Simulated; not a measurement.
# Be(0001) + 1 ML Li (top) / vacuum / Be(0001) under bias

How does Be(0001) + 1 ML Li (top) / vacuum / Be(0001) conduct as the bias rises, and where does the voltage fall?

Main program and level: unnamed code; plane-wave DFT, PBE, PAW files; relaxation of a short slab with its outermost layers held, in the first sound run; inputs show where later runs differ.

### 1. The starting structure

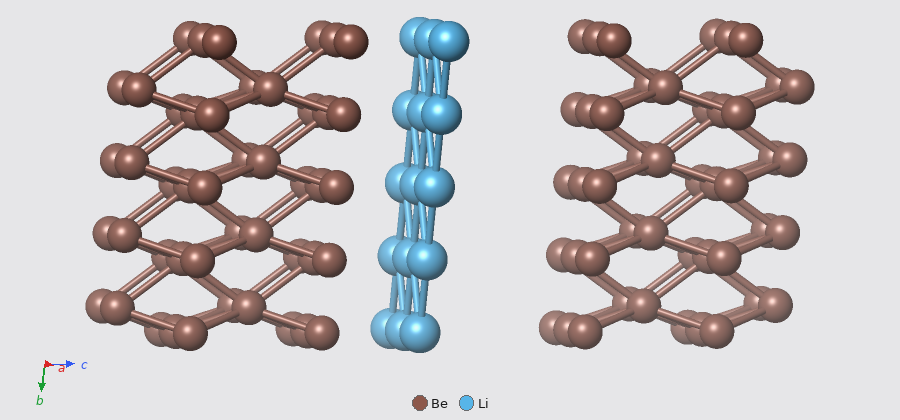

The starting structure, seen from the side, with the c axis across the page (beryllium brown, lithium blue). 2×4×1 cells are drawn. Bonds to atoms that aren't drawn are left out. Some periodic images of atoms are drawn too.

The cell holds 9 atoms: 8 Be and 1 Li. Its edges and angles: a = 2.287 Å, b = 2.287 Å, c = 32.913 Å, α = 90.0°, β = 90.0°, γ = 120.0°. It derives from Be. Vacuum lies along c.

### 2. Relaxation of a short slab

The distances at the junction aren't known in advance. A short slab of four layers a side finds them cheaply; its lowest layers are held, and so are the top ones, which fixes the distance between the electrodes.

input.yaml reads:

```yaml
crystal:
  lattice:
    - [2.2866, 0.0, 0.0]
    - [-1.1433, 1.9802536883, 0.0]
    - [0.0, 0.0, 32.9132]
  atoms:
    - { symbol: Be, position: [0.3333333333, 0.6666666667, 0.18229768] }
    - { symbol: Be, position: [0.0, 0.0, 0.2367332863] }
    - { symbol: Be, position: [0.3333333333, 0.6666666667, 0.2911688927] }
    - { symbol: Be, position: [0.0, 0.0, 0.3456044991] }
    - { symbol: Li, position: [0.0, 0.0, 0.4265234009] }
    - { symbol: Be, position: [0.0, 0.0, 0.5632466609] }
    - { symbol: Be, position: [0.3333333333, 0.6666666667, 0.6176822673] }
    - { symbol: Be, position: [0.0, 0.0, 0.6721178737] }
    - { symbol: Be, position: [0.3333333333, 0.6666666667, 0.7265534801] }
kpoints:
  mp_grid: { grid: [13, 13, 1] }
hamiltonian:
  xc: pbe
scf:
  occupations: { method: fermi_dirac, width: 0.1 }
relax:
  f_tol: 0.03
  max_steps: 80
  constraints: [{ sites: [0, 1, 8, 7] }]
output:
  write_potential: true
  write_density: true
  volumetric_format: npy
```

The run is started by

```console
dft run input.yaml --threads 8 --pin off --max-ram 14336MiB --backend cpu --events-out ev --progress --plain --runs-dir out
```

Numbers of over 12 decimals in the logs are rounded to 6 here.

Output:

```text
Engine: dft, aarch64-unknown-linux-gnu
Pseudopotentials: kind: paw
Pseudopotential: Be, paw, valence charge 2, recommended cutoff 420 eV (normal), Be.paw
Pseudopotential: Li, paw, valence charge 3, recommended cutoff 420 eV (normal), Li.paw
Functional definition: PBE
  parameter kappa = 0.804
  parameter beta = 0.066725
  exchange = pbe_x(kappa = kappa, mu = beta*pi^2/3)
  correlation = pbe_c(beta = beta)
Crystal: 9 atoms, lattice volume = 149.033 Å³
Basis set: ecut = 420 eV, 2905 PW (Γ), exchange–correlation on 32×32×450 points (8 copies of the dense FFT grid, shifted against one another)
Bands: 19, of which v1, the nominal top of the filled ones, is band 10 counted from 1 (9 counted from 0)
Symmetry: 6 space group operations
Space group: P3m1 (ITA 156), of the structure as read, at distance tolerance 5.3e-5 Å
k-points: 21 of 169 (time reversal used)
Non-local potential: Be, projectors of the file, l = 0: 2, l = 1: 2, l = 2: 1
Non-local potential: Li, projectors of the file, l = 0: 3, l = 1: 2, l = 2: 1
PAW form: soft (Blöchl's): semilocal exchange-correlation on the pseudo side does not see the compensation charge
PAW one-centre angular grid: Be, 110 points (default); XC on 64 Gauss nodes
PAW one-centre angular grid: Li, 110 points (default); XC on 64 Gauss nodes
Initial density: superposition of atomic densities (neutral atoms: chi_scale 0, normalization atom), corrected by the library's trained network
Initial wavefunctions: pseudopotential atomic-orbital guess
Functional: x = pbe(κ = 0.804, μ = 0.219515), c = pbe(β = 0.066725)
SCF iter   1: F=—  HF=-944.325952 eV  |F-HF|=—  |Δ(HF+E_count)|=         —  Δρ=7.97e-3  dr2=1.16e1  ethr=1.77e-3  ⟨swp⟩=11.1  Hψ=3747  notcnv=0  defer=11
preconditioner: auto → LDOS  [metal: Δε(μ)=0.020 eV  Ē_g=8.088 eV  σ=0.100 eV  W_gap=0.05  n_scr=20 (ndim 8)  ℏωp=12.5 eV  f_vac=0.329  D(μ)=2.26/eV (n_scr^D=16)  β→1.0]
SCF iter   2: F=—  HF=-944.142035 eV  |F-HF|=—  |Δ(HF+E_count)|=   1.84e-1  Δρ=2.38e-3  dr2=8.29e-2  ethr=1.77e-3  ⟨swp⟩=2.0  Hψ=689  notcnv=0  defer=35
SCF iter   3: F=—  HF=-944.145538 eV  |F-HF|=—  |Δ(HF+E_count)|=   3.50e-3  Δρ=1.19e-3  dr2=1.17e-2  ethr=4.36e-4  ⟨swp⟩=2.4  Hψ=574  notcnv=0  defer=38
SCF iter   4: F=—  HF=-944.143651 eV  |F-HF|=—  |Δ(HF+E_count)|=   1.89e-3  Δρ=2.54e-4  dr2=4.41e-4  ethr=6.17e-5  ⟨swp⟩=2.0  Hψ=513  notcnv=0  defer=36
SCF iter   5: F=—  HF=-944.143690 eV  |F-HF|=—  |Δ(HF+E_count)|=   3.85e-5  Δρ=7.90e-5  dr2=3.44e-5  ethr=2.32e-6  ⟨swp⟩=2.5  Hψ=586  notcnv=0  defer=36
SCF iter   6: F=-944.143683 eV  HF=-944.143694 eV  |F-HF|=1.10e-5  |Δ(HF+E_count)|=   4.90e-6  Δρ=2.74e-5  dr2=1.34e-5  ethr=1.18e-7  ⟨swp⟩=12.3  Hψ=2961  notcnv=0
SCF 1 converged in 6 iterations: F = -944.143683 eV  dr2 = 1.34e-5
  greatest PAW one-centre occupation: 1.000 electrons in one spin orbital (limit 2), on the Li atom at site 4 (counted from 0), in its partial waves of l = 0
relax step   1: F+E_penalty+E_count = -944.14368347 eV  Δ(F+E_penalty+E_count) = +0.000e0 eV  max|allowed force component| = 5.064e-1 eV/Å  Δτ_max = 0.0000 Å  (6 SCF iters, dr2 threshold 2.25e-5 eV, accepted)
Initial density: handed on by an earlier stage of this run
Initial wavefunctions: those handed on with the density
iter 1 solved again at ethr=1.31e-3 eV; its pass at ethr=3.10e-3 eV (dr2=2.49e-1 eV) is discarded
SCF iter   1: F=—  HF=-944.283672 eV  |F-HF|=—  |Δ(HF+E_count)|=         —  Δρ=4.18e-3  dr2=2.62e-1  ethr=1.31e-3  ⟨swp⟩=1.0  Hψ=2376  notcnv=0  defer=35
preconditioner: auto → LDOS  [metal: Δε(μ)=0.039 eV  Ē_g=8.097 eV  σ=0.100 eV  W_gap=0.10  n_scr=20 (ndim 8)  ℏωp=12.5 eV  f_vac=0.329  D(μ)=1.83/eV (n_scr^D=14)  β→1.0]
SCF iter   2: F=—  HF=-944.269393 eV  |F-HF|=—  |Δ(HF+E_count)|=   1.43e-2  Δρ=3.64e-3  dr2=3.12e-1  ethr=1.31e-3  ⟨swp⟩=2.4  Hψ=652  notcnv=0  defer=36
SCF iter   3: F=—  HF=-944.244628 eV  |F-HF|=—  |Δ(HF+E_count)|=   2.48e-2  Δρ=4.29e-4  dr2=1.19e-3  ethr=1.31e-3  ⟨swp⟩=2.0  Hψ=670  notcnv=0  defer=36
SCF iter   4: F=—  HF=-944.244708 eV  |F-HF|=—  |Δ(HF+E_count)|=   8.02e-5  Δρ=1.07e-4  dr2=7.12e-5  ethr=6.27e-6  ⟨swp⟩=2.2  Hψ=571  notcnv=0  defer=38
SCF iter   5: F=-944.244724 eV  HF=-944.244724 eV  |F-HF|=4.54e-7  |Δ(HF+E_count)|=   1.67e-5  Δρ=3.27e-5  dr2=3.76e-6  ethr=8.44e-8  ⟨swp⟩=12.6  Hψ=3163  notcnv=0
SCF 2 converged in 5 iterations: F = -944.244724 eV  dr2 = 3.76e-6
  Residual-converged pass: ⟨swp⟩=1.0  Hψ=484  notcnv=0  max |occ|·‖R‖ = 7.1e-9 eV (tolerance 1.0e-8 eV)  dr2=3.76e-6  dr2_onsite=2.70e-8  max |Δocc| = 1.2e-11
relax step   2: F+E_penalty+E_count = -944.24472404 eV  Δ(F+E_penalty+E_count) = -1.010e-1 eV  max|allowed force component| = 1.922e-1 eV/Å  Δτ_max = 0.1987 Å  (5 SCF iters, dr2 threshold 1.60e-5 eV, accepted)
iter 1 solved again at ethr=9.10e-4 eV; its pass at ethr=3.10e-3 eV (dr2=1.73e-1 eV) is discarded
SCF iter   1: F=—  HF=-944.269121 eV  |F-HF|=—  |Δ(HF+E_count)|=         —  Δρ=2.45e-3  dr2=1.63e-1  ethr=9.10e-4  ⟨swp⟩=1.1  Hψ=2120  notcnv=0  defer=32
preconditioner: auto → LDOS  [metal: Δε(μ)=0.108 eV  Ē_g=8.132 eV  σ=0.100 eV  W_gap=0.26  n_scr=20 (ndim 8)  ℏωp=12.5 eV  f_vac=0.329  D(μ)=1.70/eV (n_scr^D=14)  β→1.0]
SCF iter   2: F=—  HF=-944.260838 eV  |F-HF|=—  |Δ(HF+E_count)|=   8.28e-3  Δρ=1.42e-3  dr2=4.63e-2  ethr=8.57e-4  ⟨swp⟩=2.3  Hψ=562  notcnv=0  defer=32
SCF iter   3: F=—  HF=-944.257833 eV  |F-HF|=—  |Δ(HF+E_count)|=   3.00e-3  Δρ=3.81e-4  dr2=2.50e-3  ethr=2.44e-4  ⟨swp⟩=1.7  Hψ=560  notcnv=0  defer=33
SCF iter   4: F=—  HF=-944.257548 eV  |F-HF|=—  |Δ(HF+E_count)|=   2.85e-4  Δρ=9.93e-5  dr2=4.88e-5  ethr=1.32e-5  ⟨swp⟩=1.7  Hψ=495  notcnv=0  defer=33
SCF iter   5: F=—  HF=-944.257630 eV  |F-HF|=—  |Δ(HF+E_count)|=   8.14e-5  Δρ=2.77e-5  dr2=3.53e-6  ethr=2.57e-7  ⟨swp⟩=2.0  Hψ=496  notcnv=0  defer=34
SCF iter   6: F=-944.257632 eV  HF=-944.257632 eV  |F-HF|=2.17e-7  |Δ(HF+E_count)|=   2.14e-6  Δρ=7.25e-6  dr2=1.04e-7  ethr=1.22e-8  ⟨swp⟩=11.6  Hψ=2571  notcnv=0
SCF 3 converged in 6 iterations: F = -944.257632 eV  dr2 = 1.04e-7
relax step   3: F+E_penalty+E_count = -944.25763195 eV  Δ(F+E_penalty+E_count) = -1.291e-2 eV  max|allowed force component| = 9.283e-2 eV/Å  Δτ_max = 0.1552 Å  (6 SCF iters, dr2 threshold 2.31e-6 eV, accepted)
[...]
relax step   4: F+E_penalty+E_count = -944.25930330 eV  Δ(F+E_penalty+E_count) = -1.671e-3 eV  max|allowed force component| = 7.042e-3 eV/Å  Δτ_max = 0.0268 Å  (5 SCF iters, dr2 threshold 1.24e-6 eV, accepted)
iter 1 solved again at ethr=1.06e-9 eV; its pass at ethr=3.10e-3 eV (dr2=2.02e-7 eV) is discarded
SCF iter   1: F=—  HF=-944.259247 eV  |F-HF|=—  |Δ(HF+E_count)|=         —  Δρ=5.65e-6  dr2=2.03e-7  ethr=1.06e-9  ⟨swp⟩=1.0  Hψ=1302  notcnv=0  defer=38
preconditioner: auto → LDOS  [metal: Δε(μ)=0.061 eV  Ē_g=8.125 eV  σ=0.100 eV  W_gap=0.15  n_scr=20 (ndim 8)  ℏωp=12.5 eV  f_vac=0.329  D(μ)=1.79/eV (n_scr^D=14)  β→1.0]
SCF iter   2: F=-944.259303 eV  HF=-944.259303 eV  |F-HF|=3.38e-8  |Δ(HF+E_count)|=   5.67e-5  Δρ=3.00e-6  dr2=5.41e-8  ethr=5.26e-10  ⟨swp⟩=9.0  Hψ=2557  notcnv=0
SCF 5 converged in 2 iterations: F = -944.259303 eV  dr2 = 5.41e-8
relax step   5: F+E_penalty+E_count = -944.25930342 eV  Δ(F+E_penalty+E_count) = -1.134e-7 eV  max|allowed force component| = 7.125e-3 eV/Å  Δτ_max = 0.0000 Å  (2 SCF iters, accepted)
NSCF: frozen V_eff on 21 k-points
the band table was solved once a step of the walk had ended and its energy, with any forces and stress, was formed, with the checks that follow a solve (3557 applications of the Hamiltonian). They found nothing against the state; the energy, forces and stress were not computed again (output.eigenvalues in the input reference)
WARN: The input density's exchange-correlation potential varies sharply where the density is thin. Do not read a vacuum level from v_tot or v_xc, or from such a field of the output density. On a cell that repeats whose density bears no net charge and no dipole along the vacuum's axis use v_es (v_loc + v_h of the components); under efield.dipole_correction with no amplitude use v_es + v_field, which holds any external [...]
SCF converged after 2 iterations
Free energy (F): -944.259303 eV
Harris-Foulkes:  -944.259303 eV  (|F-HF|=3.38e-8)
Internal energy: -944.200431 eV  (E = F + TS)
E sigma→0 (E₀):  -944.229867 eV
Entropy (-TS):   -0.058873 eV (-6.541 meV/atom)
Fermi energy:    1.113534 eV
--- Per-component energies (eV) ---
  E_band       = -139.404613
  E_kinetic    = 179.835812
  E_local      = -5564.362021  (includes V_loc(G=0)·N_el)
  E_nonlocal   = 2.946175
  E_hartree    = 2719.888737
  E_xc         = -164.075477
  E_vxc        = -173.858257  (∫ρ·V_xc dr)
  E_paw        = -497.356478  (= ΣΔE_a)
  E_vpaw       = -23.744324  (= ΣTr[D̂ρ^β])
  E_aug_tail   = 0.000017  (compensation charges beyond the density's cutoff)
  E_ewald      = 2378.922803
  E_smearing   = -0.058873  (= −TS)
  E_closure    = -0.000000  (closes the sum)
  Σ components = -944.259303   (vs F -944.259303, Δ=0.00e0)
--- Forces (eV/Å), atoms counted from 1 ---
  atom   1  Be     0.00000000    -0.00000000    -0.15906230
  atom   2  Be     0.00000000     0.00000000     0.17850581
  atom   3  Be     0.00000000    -0.00000000     0.00023305
  atom   4  Be     0.00000000     0.00000000     0.00712462
  atom   5  Li     0.00000000     0.00000000    -0.00512880
  atom   6  Be     0.00000000     0.00000000     0.00000695
  atom   7  Be     0.00000000    -0.00000000     0.00136732
  atom   8  Be     0.00000000     0.00000000    -0.19626316
  atom   9  Be     0.00000000    -0.00000000     0.17311623
  max |Σ_I F_I| component: 1.00e-4 eV/Å
--- Band table (eV; the first three rows and the last of 21) ---
  k-point 0: bands = [... 6 lower, -5.4552, -3.8280, -2.1908, -1.5032, -1.1267, -0.2759, 3.7198, 4.6938, ... 5 higher]
  k-point 1: bands = [... 6 lower, -5.2787, -3.6452, -2.0164, -1.3139, -0.9178, -0.1093, 3.8257, 4.8207, ... 5 higher]
  k-point 2: bands = [... 6 lower, -4.7532, -3.1042, -1.5038, -0.7586, -0.2936, 0.3896, 4.1383, 5.1751, ... 5 higher]
  k-point 20: bands = [... 6 lower, 1.1346, 1.1490, 1.4403, 1.5739, 1.7878, 2.1973, 2.6395, 3.4852, ... 5 higher]
--- Relaxed structure (5 steps of the walk, 5 accepted, 0 SCFs on fresh bases) ---
  F+E_penalty+E_count = -944.25930342 eV   max|allowed force component| = 7.125e-3 eV/Å
  atoms:
    - { symbol: Be, position: [0.333333, 0.666667, 0.182298] }
    - { symbol: Be, position: [0, -2.375785896462145e-17, 0.2367332863] }
    - { symbol: Be, position: [0.333333, 0.666667, 0.291698] }
    - { symbol: Be, position: [1.4657520040785379e-18, -2.375785896462145e-17, 0.346980] }
    - { symbol: Li, position: [-1.0588670794429977e-17, -2.375785896462145e-17, 0.416584] }
    - { symbol: Be, position: [-3.2598380993793503e-18, -2.375785896462145e-17, 0.560187] }
    - { symbol: Be, position: [0.333333, 0.666667, 0.616373] }
    - { symbol: Be, position: [0, -2.375785896462145e-17, 0.672118] }
    - { symbol: Be, position: [0.333333, 0.666667, 0.7265534801] }
```

Elapsed: 4 s, on 8 threads of Arm Neoverse V2, shared host; peak memory 0.48 GiB.

Relaxation path:

```
step  energy less that of the first step (eV)  largest force component (eV/Å)
   1                                   0.0000                          0.5064
   2                                  -0.1010                          0.1922
   3                                  -0.1139                          0.0928
   4                                  -0.1156                          0.0070
   5                                  -0.1156                          0.0071
```

Forces are held to the 6 operations that the run works with; a distortion that breaks them can't arise in this run.

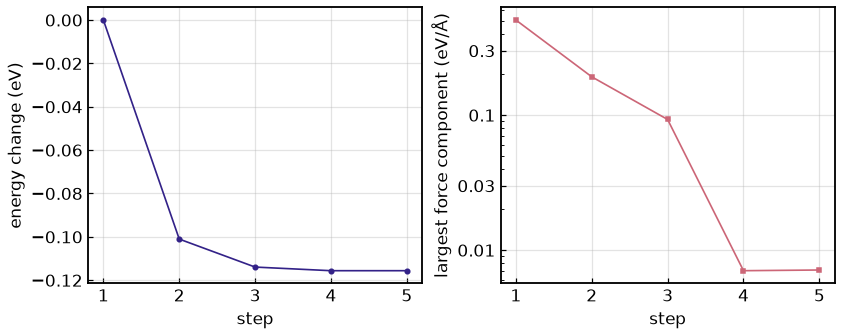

Energy and largest force along the relaxation.

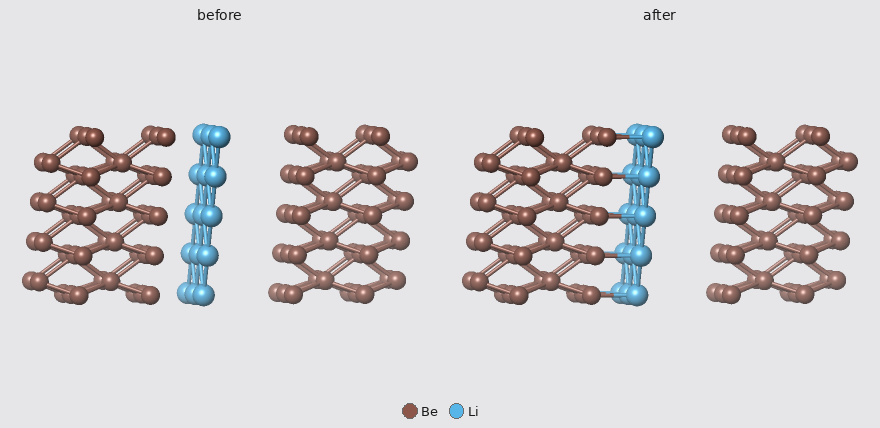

Before and after, at one scale. Bonds to atoms that aren't drawn are left out.

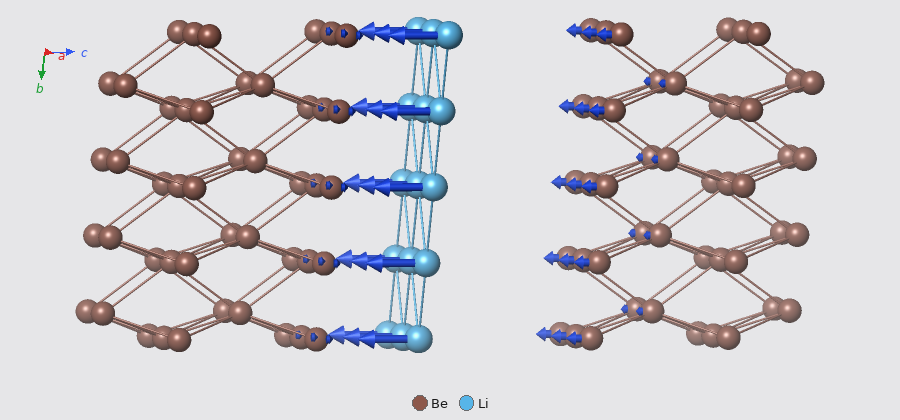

Displacements in the relaxation, exaggerated; the longest in the cell stands for 0.33 Å. Bonds to atoms that aren't drawn are left out. 2×4×1 cells are drawn. Some periodic images of atoms are drawn too.

The atoms that moved most (Å):

```
atom     dx     dy      dz  length
 Li5  0.000  0.000  -0.327   0.327
 Be6  0.000  0.000  -0.101   0.101
 Be4  0.000  0.000   0.045   0.045
 Be7  0.000  0.000  -0.043   0.043
 Be3  0.000  0.000   0.017   0.017
```

This step gave:

| Quantity | Value |
| --- | --- |
| free energy | -944.2593 eV |
| energy at zero smearing | -944.2299 eV |
| Fermi energy | 1.114 eV |

The largest force component on a free atom ends at 0.0071 eV/Å, under the tolerance of 0.03, after 5 steps.

(Part 1 of 2 ends here.)

[Logs are printed without paths, hosts, clocks, repeated set-up lines and the standing remarks that a program may print on its own settings, such as how far it seeks lower states.]

[Hosts, paths, dates, database ids (printed as entryN), source tags and the programs' standing remarks are cut or masked in the printed files.]
